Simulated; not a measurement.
# A CaO/NaF heterostructure: alignment and tunnelling, part 5 of 5

Is the second crystal in CaO/NaF a barrier for electrons, for holes, or both? The lead is CaO rock salt(001) and the layer set into it NaF rock salt(001), on a common net of side 3.323 Å (-2.7 % and +0.0 % against typed lattice constants near PBE's). Layer spacings come from each crystal relaxed along the normal on that net, and the joins take the mean spacing. The first steps treat the bulk crystals alone.

PBE DFT, plane waves, PAW files (the session's first sound run).

So far. Step 14 (T(E) with relaxed joins, stack CaO 8 / NaF 7, barrier …): At the listed wavevectors the lead's channels close after -0.06 eV and open again at +3.63 eV (grid energies). At +3.83 eV, 0.2 eV over the upper of these grid energies, the mean transmission is 2.7e-15, and at -0.26 eV it is 2.9e-8. In the worse lead the potential repeats within 2.6 meV, which the program lets pass. Step 15 (Band offsets on the relaxed joins): The valence offset is -3.25 eV.

## (16) A repeat with changed settings

This step: PBE DFT, plane waves, PAW files; ballistic transmission by layer matching, the first crystal as both leads; changed: hamiltonian.hubbard = {"sites": [{"species": "O", "l": "p", "u_eff": -5.0}]}.

System of this step: CaO (8) / NaF (2). The cell holds 20 atoms: 8 O, 8 Ca, 2 F and 2 Na. Its edges and angles: a = 3.323 Å, b = 3.323 Å, c = 24.348 Å, α = 90.0°, β = 90.0°, γ = 90.0°. Regions: 0: CaO, 16 atoms (8 O and 8 Ca); 1: NaF, 4 atoms (2 F and 2 Na). The structure's axis is c.

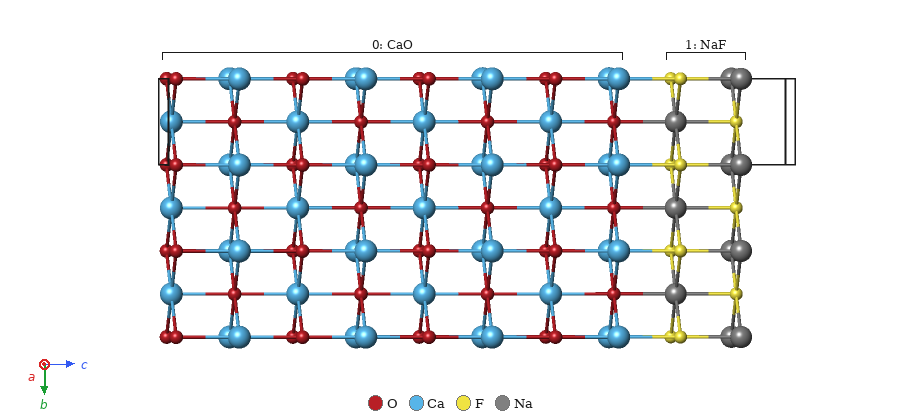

The cell of this step (oxygen red, calcium blue, fluorine yellow, sodium grey). 1×3×1 cells are drawn. Some periodic images of atoms are drawn too.

The setting was drawn as a possible misstep, on purpose. Where the input is shown as a difference, that is against the step before, not the twin.

Input file input.yaml:

```yaml
crystal:
  lattice:
    - [3.323, 0.0, 0.0]
    - [0.0, 3.323, 0.0]
    - [0.0, 0.0, 24.3476108534]
  atoms:
    - { symbol: O, position: [0.0, 0.0, 0.0] }
    - { symbol: Ca, position: [0.5, 0.5, 0.0] }
    - { symbol: O, position: [0.5, 0.5, 0.1008682799] }
    - { symbol: Ca, position: [0.0, 0.0, 0.1008682799] }
    - { symbol: O, position: [0.0, 0.0, 0.2017365599] }
    - { symbol: Ca, position: [0.5, 0.5, 0.2017365599] }
    - { symbol: O, position: [0.5, 0.5, 0.3026048398] }
    - { symbol: Ca, position: [0.0, 0.0, 0.3026048398] }
    - { symbol: O, position: [0.0, 0.0, 0.4034731198] }
    - { symbol: Ca, position: [0.5, 0.5, 0.4034731198] }
    - { symbol: O, position: [0.5, 0.5, 0.5043413997] }
    - { symbol: Ca, position: [0.0, 0.0, 0.5043413997] }
    - { symbol: O, position: [0.0, 0.0, 0.6052096797] }
    - { symbol: Ca, position: [0.5, 0.5, 0.6052096797] }
    - { symbol: O, position: [0.5, 0.5, 0.7060779596] }
    - { symbol: Ca, position: [0.0, 0.0, 0.7060779596] }
    - { symbol: F, position: [0.0, 0.0, 0.8047755397] }
    - { symbol: Na, position: [0.5, 0.5, 0.8047755397] }
    - { symbol: F, position: [0.5, 0.5, 0.9013024199] }
    - { symbol: Na, position: [0.0, 0.0, 0.9013024199] }
kpoints:
  mp_grid: { grid: [8, 8, 1] }
scf:
  occupations: { method: fixed }
  max_iter: 120
hamiltonian:
  xc: pbe
  hubbard: { sites: [{ species: O, l: p, u_eff: -5.0 }] }
output:
  eigenvalues: true
  transmission:
    leads: [[6, 8]]
    kpoints: [[0.0, 0.0], [0.5, 0.5]]
    e_range: [-1.5, 5.6]
    de: 0.09
  write_potential: true
  write_density: true
  volumetric_format: npy
```

Launch:

```console
> dft run input.yaml --threads 4 --pin off --max-ram 10240MiB --backend cpu --events-out ev --progress --plain --runs-dir out
```

Numbers of over 12 decimals in the logs are rounded to 6 here.

Output:

```text
O: projections on atomic orbitals take those of the free atom [He] 2s2 2p4, of charge +0.00 (hamiltonian.pseudopotentials.projection_atoms); the dataset's partial waves leave at most 1.9e-8 of an orbital's norm unspanned inside its sphere
Ca: projections on atomic orbitals take those of the free atom [Ne] 3s2 3p6 4s2, of charge +0.00 (hamiltonian.pseudopotentials.projection_atoms); the dataset's partial waves leave at most 2.9e-7 of an orbital's norm unspanned inside its sphere
F: projections on atomic orbitals take those of the free atom [He] 2s2 2p5, of charge +0.00 (hamiltonian.pseudopotentials.projection_atoms); the dataset's partial waves leave at most 1.6e-8 of an orbital's norm unspanned inside its sphere
Na: projections on atomic orbitals take those of the free atom [He] 2s2 2p6 3s1, of charge +0.00 (hamiltonian.pseudopotentials.projection_atoms); the dataset's partial waves leave at most 1.8e-8 of an orbital's norm unspanned inside its sphere
Engine: dft, x86_64-unknown-linux-gnu
Pseudopotentials: kind: paw
Pseudopotential: O, paw, valence charge 6, recommended cutoff 420 eV (normal), O.paw
Pseudopotential: Ca, paw, valence charge 10, recommended cutoff 420 eV (normal), Ca.paw
Pseudopotential: F, paw, valence charge 7, recommended cutoff 420 eV (normal), F.paw
Pseudopotential: Na, paw, valence charge 9, recommended cutoff 420 eV (normal), Na.paw
Functional definition: PBE
  parameter kappa = 0.804
  parameter beta = 0.066725
  exchange = pbe_x(kappa = kappa, mu = beta*pi^2/3)
  correlation = pbe_c(beta = beta)
Crystal: 20 atoms, lattice volume = 268.854 Å³
Basis set: ecut = 420 eV, 5313 PW (Γ)
Bands: 100, of which v1, the nominal top of the filled ones, is band 80 counted from 1 (79 counted from 0)
Symmetry: 16 space group operations
Space group: P4/nmm (ITA 129), of the structure as read, at distance tolerance 6.5e-5 Å
k-points: 15 of 64
Non-local potential: O, projectors of the file, l = 0: 2, l = 1: 2, l = 2: 1
Non-local potential: Ca, projectors of the file, l = 0: 3, l = 1: 2, l = 2: 2
Non-local potential: F, projectors of the file, l = 0: 2, l = 1: 2, l = 2: 1
Non-local potential: Na, projectors of the file, l = 0: 3, l = 1: 2, l = 2: 1
PAW form: soft (Blöchl's): semilocal exchange-correlation on the pseudo side does not see the compensation charge
PAW one-centre angular grid: O, 110 points (default); XC on 64 Gauss nodes
PAW one-centre angular grid: Ca, 110 points (default); XC on 64 Gauss nodes
PAW one-centre angular grid: F, 110 points (default); XC on 64 Gauss nodes
PAW one-centre angular grid: Na, 110 points (default); XC on 64 Gauss nodes
[...]
SCF iter   7: F=—  HF=-23706.723267 eV  |F-HF|=—  |Δ(HF+E_count)|=   9.10e-3  Δρ=1.72e-3  dr2=7.93e-2  ethr=1.76e-4  ⟨swp⟩=3.3  Hψ=1648  notcnv=0  defer=268
SCF iter   8: F=—  HF=-23706.715568 eV  |F-HF|=—  |Δ(HF+E_count)|=   7.70e-3  Δρ=9.97e-4  dr2=2.53e-2  ethr=4.95e-5  ⟨swp⟩=3.0  Hψ=1857  notcnv=0  defer=264
SCF iter   9: F=—  HF=-23706.713141 eV  |F-HF|=—  |Δ(HF+E_count)|=   2.43e-3  Δρ=1.08e-3  dr2=1.51e-2  ethr=1.58e-5  ⟨swp⟩=3.2  Hψ=1656  notcnv=0  defer=270
[...]
SCF iter  14: F=—  HF=-23706.710416 eV  |F-HF|=—  |Δ(HF+E_count)|=   4.21e-6  Δρ=8.87e-5  dr2=2.15e-5  ethr=1.99e-8  ⟨swp⟩=2.0  Hψ=1861  notcnv=0  defer=257
SCF iter  15: F=—  HF=-23706.710412 eV  |F-HF|=—  |Δ(HF+E_count)|=   4.37e-6  Δρ=1.62e-5  dr2=1.75e-6  ethr=1.34e-8  ⟨swp⟩=2.0  Hψ=1832  notcnv=0  defer=257
SCF iter  16: F=—  HF=-23706.710412 eV  |F-HF|=—  |Δ(HF+E_count)|=   1.60e-7  Δρ=1.39e-5  dr2=6.43e-7  ethr=1.10e-9  ⟨swp⟩=2.0  Hψ=2302  notcnv=0  defer=257
SCF iter  17: F=—  HF=-23706.710411 eV  |F-HF|=—  |Δ(HF+E_count)|=   9.63e-8  Δρ=7.17e-6  dr2=2.20e-7  ethr=4.02e-10  ⟨swp⟩=2.0  Hψ=1863  notcnv=0  defer=257
SCF iter  18: F=-23706.710411 eV  HF=-23706.710411 eV  |F-HF|=1.25e-8  |Δ(HF+E_count)|=   1.15e-8  Δρ=2.58e-6  dr2=3.12e-8  ethr=6.25e-11  ⟨swp⟩=17.5  Hψ=8034  notcnv=0
SCF 1 converged in 18 iterations: F = -23706.710411 eV  dr2 = 3.12e-8
[...]
SCF converged after 18 iterations
Free energy (F): -23706.710411 eV
Harris-Foulkes:  -23706.710411 eV  (|F-HF|=1.25e-8)
Internal energy: -23706.710411 eV  (E = F + TS)
E sigma→0 (E₀):  -23706.710411 eV
Fermi energy:    8.478217 eV
--- Per-component energies (eV) ---
  E_band       = -1178.161781
  E_kinetic    = 4303.360118
  E_local      = -10497.554111  (includes V_loc(G=0)·N_el)
  E_nonlocal   = 1268.544888
  E_hartree    = 3563.043231
  E_xc         = -1946.583570
  E_vxc        = -2455.311358  (∫ρ·V_xc dr)
  E_hubbard    = -11.245807  (on-site DFT+U / exact-exchange correction)
  E_vhub       = 84.944196  (the Hubbard potential's part of the band-sum identity)
  E_paw        = -9054.591208  (= ΣΔE_a)
  E_vpaw       = -1008.259033  (= ΣTr[D̂ρ^β])
  E_aug_tail   = 0.023029  (compensation charges beyond the density's cutoff)
  E_ewald      = -11331.706981
  E_smearing   = -0.000000  (= −TS)
  E_closure    = -0.000000  (closes the sum)
  Σ components = -23706.710411   (vs F -23706.710411, Δ=0.00e0)
--- Band table (eV; the first three rows and the last of 15) ---
  k-point 0: bands = [... 76 lower, 8.4603, 8.4603, 8.4782, 8.4782, 10.9746, 11.0346, 11.1346, 11.3842, ... 16 higher]
  k-point 1: bands = [... 76 lower, 8.1787, 8.1989, 8.2619, 8.2748, 11.3831, 11.4510, 11.5975, 11.8234, ... 16 higher]
  k-point 2: bands = [... 76 lower, 7.7771, 7.8386, 7.8437, 7.9298, 12.1828, 12.5740, 12.6872, 12.8604, ... 16 higher]
  k-point 14: bands = [... 76 lower, 7.9539, 7.9539, 8.0614, 8.0614, 10.9464, 10.9464, 11.3855, 11.3855, ... 16 higher]
Occupation matrices written to <dir>
Error: transmission: the Hubbard projectors reach 11.8 Å along the current, further than the layers of crystal 0 that repeat its middle period. If it is a lead, lay that much of it and a period more on either side. If it is a film or a barrier, name the leads in `output.transmission.leads`
```

The job ended after 13 s (4 threads of Intel Xeon 6975P-C (Granite Rapids), shared host; peak memory 1.1 GiB).

The run ended with an error after its SCF cycle had converged; no result of it is taken.

The program's message: “Error: transmission: the Hubbard projectors reach 11.8 Å along the current, further than the layers of crystal 0 that repeat its middle period. If it is a lead, lay that much of it and a period more o …”

The fault put into the input: an enormous or negative U (hamiltonian.hubbard).

## (17) What came out

```json
{
 "valence-band offset (barrier less lead)": "-3.38 eV",
 "conduction-band offset (barrier less lead)": "-0.869 eV",
 "valence-band offset, relaxed joins": "-3.25 eV",
 "conduction-band offset, relaxed joins": "-0.734 eV"
}
```

In words: On joins as laid the valence offset is -3.38 eV and the conduction offset -0.87 eV. The gaps are staggered (type II): the layer blocks holes and collects electrons. Relaxing the joins moves the cell's gap from 2.88 to 3.03 eV. The offsets join the lowest edges, whatever their valley, so carriers of one wavevector can meet a higher barrier. On relaxed joins the offsets are -3.25 and -0.73 eV, of the same type. A semilocal functional narrows gaps, and that error enters the offsets. The transmission is the mean over the listed wavevectors alone, without spin-orbit coupling.

[Logs are printed without paths, hosts, clocks, repeated set-up lines and the standing remarks that a program may print on its own settings, such as how far it seeks lower states.]

[Hosts, paths, dates, database ids (printed as entryN), source tags and the programs' standing remarks are cut or masked in the printed files.]
